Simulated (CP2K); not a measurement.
**AM1 run of C2H4ClSi (SMILES [H]/[C]=C/[SiH2]Cl)**

Aim: the vertical electron affinity of C2H4ClSi at AM1, from 2 runs. 

The calculation is run with CP2K 2026.2.

2 further runs of the same task are left out: 2 set aside as unsound or not needed.

## 1. Starting point

C2H4ClSi: 8 atoms, total charge 0, spin state doublet. As SMILES, `[H]/[C]=C/[SiH2]Cl`. The coordinates come from a GFN2-xTB relaxation.

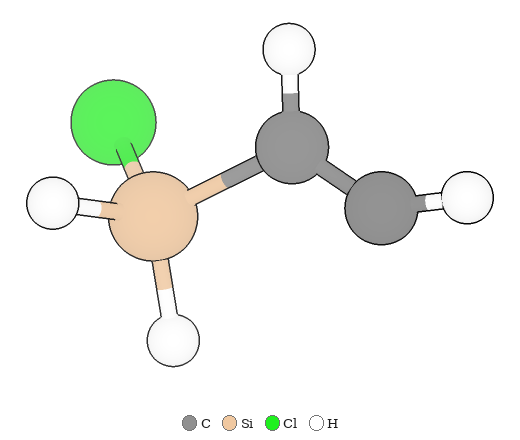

Viewed from a chosen angle; carbon grey, silicon light orange, chlorine green, hydrogen white.

## 2. A single-point energy at AM1

Contents of molecule.inp:

```
&FORCE_EVAL
    METHOD Quickstep
    &DFT
        MULTIPLICITY 2
        UKS T
        &QS
            METHOD AM1
            EPS_DEFAULT 1.0E-10
            &SE
                &COULOMB
                    CUTOFF [angstrom] 50
                    RC_RANGE [angstrom] 0
                &END COULOMB
                &EXCHANGE
                    CUTOFF [angstrom] 50
                    RC_RANGE [angstrom] 0
                &END EXCHANGE
            &END SE
        &END QS
        &POISSON
            PERIODIC NONE
            POISSON_SOLVER ANALYTIC
        &END POISSON
        ! SCF settings
        &SCF
            SCF_GUESS ATOMIC
            EPS_SCF 1.0E-06
            MAX_SCF 80
            ADDED_MOS 8
            &DIAGONALIZATION
                ALGORITHM STANDARD
            &END DIAGONALIZATION
            &MIXING
                METHOD DIRECT_P_MIXING
                ALPHA 0.4
            &END MIXING
        &END SCF
        &PRINT
            &MOMENTS
                PERIODIC F
                REFERENCE COM
                MAX_MOMENT 1
            &END MOMENTS
            &MO ON
                ENERGIES T
                OCCUPATION_NUMBERS T
                NDIGITS 6
                &EACH
                    QS_SCF 0
                &END EACH
                ADD_LAST NUMERIC
            &END MO
            &HIRSHFELD OFF
            &END HIRSHFELD
        &END PRINT
    &END DFT
    ! structure
    &SUBSYS
        ! vacuum box
        &CELL
            ABC 19.3 19.4 20.3
            PERIODIC NONE
        &END CELL
        &COORD
            SCALED T
            C    0.56939119   0.54735928   0.43359606
            C    0.52503731   0.54677371   0.48102857
            Si   0.51616269   0.47323918   0.54228424
            Cl   0.41374767   0.45310773   0.55206256
            H    0.58625233   0.57811856   0.39322857
            H    0.48794145   0.58866546   0.48975764
            H    0.54176839   0.49511289   0.60677143
            H    0.55102694   0.41133454   0.51881182
        &END COORD
    &END SUBSYS
&END FORCE_EVAL
&GLOBAL
    PROJECT_NAME molecule
    RUN_TYPE ENERGY
    PRINT_LEVEL MEDIUM
&END GLOBAL
```

Command:

```console
$ OMP_NUM_THREADS=1 cp2k.psmp -i molecule.inp -o molecule.out
```

Output:

```text
CP2K| version string:                                       CP2K version 2026.2
[...]
 GLOBAL| Method name                                                        CP2K
[...]
 GLOBAL| Run type                                                         ENERGY
[...]
                             - Atoms:                                          8
[...]
                             - Spherical basis functions:                     20
[...]
 Number of electrons:                                                         12
[...]
     1 P_Mix/Diag. 0.40E+00    0.0     0.38477871       -23.5084482991 -2.35E+01
[...]
    25 DIIS/Diag.  0.12E-06    0.0     0.00000085       -28.2115175506 -1.05E-11
  *** SCF run converged in    25 steps ***
  Core-core repulsion energy [eV]:                           1140.33827902646567
  Core Hamiltonian energy [eV]:                             -1213.41338064346587
  Two-electron integral energy [eV]:                        -1389.19866325757289
  Electronic energy [eV]:                                   -1908.01271227225243
  Total energy [eV]:                                         -767.67443324578676
  Atomic reference energy [eV]:                               768.23323706137376
  Heat of formation [kcal/mol]:                                12.88632313897198
[...]
 SE_DIPOLE| Moment [Debye]         -1.30809089      -1.00152491       0.36203128
 SE_DIPOLE| Derivative [a.u.]       0.00000000       0.00000000       0.00000000
 ENERGY| Total FORCE_EVAL ( QS ) energy [hartree]            -28.211517550615998
[...]
```

Run time: 1.4 s. Hardware: 1 thread of AMD EPYC 7R43 (Zen 3), shared host; peak memory 0.18 GiB.

## 3. The singlet anion at the same level

Contents of molecule.inp:

```
&GLOBAL
  PROJECT_NAME molecule
  RUN_TYPE ENERGY
  PRINT_LEVEL MEDIUM
&END GLOBAL
&FORCE_EVAL
  METHOD QUICKSTEP
  &DFT
    CHARGE -1
    &QS
      METHOD AM1
      EPS_DEFAULT 1.0E-10
      &SE
        &COULOMB
          CUTOFF [angstrom] 50
          RC_RANGE [angstrom] 0
        &END COULOMB
        &EXCHANGE
          CUTOFF [angstrom] 50
          RC_RANGE [angstrom] 0
        &END EXCHANGE
      &END SE
    &END QS
    &POISSON
      PERIODIC NONE
      POISSON_SOLVER ANALYTIC
    &END POISSON
    # SCF settings
    &SCF
      SCF_GUESS ATOMIC
      EPS_SCF 1.0E-06
      MAX_SCF 40
      &OT
        MINIMIZER DIIS
        PRECONDITIONER FULL_ALL
      &END OT
      &OUTER_SCF
        EPS_SCF 1.0E-06
        MAX_SCF 5
      &END OUTER_SCF
    &END SCF
    &PRINT
      &MOMENTS
        PERIODIC F
        REFERENCE COM
        MAX_MOMENT 1
      &END MOMENTS
      &MO_CUBES
        NLUMO 3
        NHOMO -1
        WRITE_CUBE F
      &END MO_CUBES
      &HIRSHFELD OFF
      &END HIRSHFELD
    &END PRINT
  &END DFT
  &SUBSYS
    &CELL
      ABC 19.3 19.4 20.3
      PERIODIC NONE
    &END CELL
    &COORD
      SCALED T
      C    0.56939119   0.54735928   0.43359606
      C    0.52503731   0.54677371   0.48102857
      Si   0.51616269   0.47323918   0.54228424
      Cl   0.41374767   0.45310773   0.55206256
      H    0.58625233   0.57811856   0.39322857
      H    0.48794145   0.58866546   0.48975764
      H    0.54176839   0.49511289   0.60677143
      H    0.55102694   0.41133454   0.51881182
    &END COORD
  &END SUBSYS
&END FORCE_EVAL
```

Command:

```console
$ OMP_NUM_THREADS=1 cp2k.psmp -i molecule.inp -o molecule.out
```

Output:

```text
CP2K| version string:                                       CP2K version 2026.2
[...]
 GLOBAL| Method name                                                        CP2K
[...]
 GLOBAL| Run type                                                         ENERGY
[...]
                             - Atoms:                                          8
[...]
                             - Spherical basis functions:                     20
[...]
 Number of electrons:                                                         24
[...]
     1 OT DIIS     0.15E+00    0.0     0.36519110       -24.3832148977 -2.44E+01
[...]
    11 OT DIIS     0.15E+00    0.0     0.00000099       -28.2217249650 -4.73E-10
  *** SCF run converged in    11 steps ***
  Core-core repulsion energy [eV]:                           1140.33827902646567
  Core Hamiltonian energy [eV]:                             -1244.56112358071732
  Two-electron integral energy [eV]:                        -1327.45869312578361
  Electronic energy [eV]:                                   -1908.29047014360913
  Total energy [eV]:                                         -767.95219111714346
  Atomic reference energy [eV]:                               768.23323706137376
  Heat of formation [kcal/mol]:                                 6.48107395337849
[...]
 SE_DIPOLE| Moment [Debye]          3.65510336       2.84406434      -4.47383573
 SE_DIPOLE| Derivative [a.u.]       0.00000000       0.00000000       0.00000000
 *** WARNING in qs_scf_post_se.F:140 :: Printing of MO cube files not ***
 *** implemented for Semi-Empirical method.                           ***
 ENERGY| Total FORCE_EVAL ( QS ) energy [hartree]            -28.221724965013621
[...]
```

It took 2 s on 1 thread of AMD EPYC 7R43 (Zen 3), shared host; peak memory 0.18 GiB.

## 4. What came out

At AM1:

| quantity | value |
| --- | --- |
| doublet C2H4ClSi: total energy | -28.21152 Eh |
| doublet C2H4ClSi: dipole moment | 1.69 D |
| doublet C2H4ClSi: HOMO energy (highest over α and β) | -9.73 eV |
| doublet C2H4ClSi: LUMO energy (lowest over α and β) | -0.38 eV |
| doublet C2H4ClSi: heat of formation | 12.9 kcal/mol |
| singlet anion: total energy | -28.22172 Eh |
| singlet anion: heat of formation | 6.5 kcal/mol |
| vertical electron affinity (to the singlet anion) | 0.278 eV |

In words: At fixed nuclei the extra electron is bound by 0.28 eV (6.4 kcal/mol). A minimal valence basis can't be trusted even for the sign of an electron affinity.
